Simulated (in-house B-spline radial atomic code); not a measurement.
Radial functions (large components) of Am⁴¹⁺, [Kr] 4d10 4f8. Method: Dirac-Hartree-Fock, average of configuration, Fermi nucleus of rms radius 5.9048 fm. Calculated with a B-spline radial code for spherical atoms.

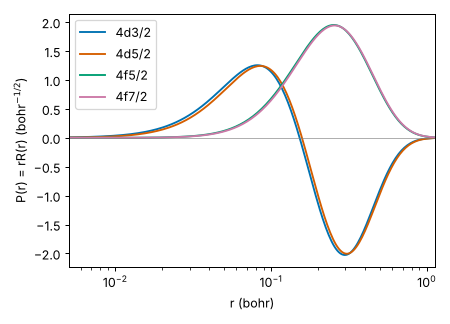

Question: What are the mean radii of the orbitals shown?

Answer: 4d3/2 0.314, 4d5/2 0.323, 4f5/2 0.2985, 4f7/2 0.3025 bohr.

A run of the calculation behind this took 0.75 s (wall time) on one thread (processor not recorded).
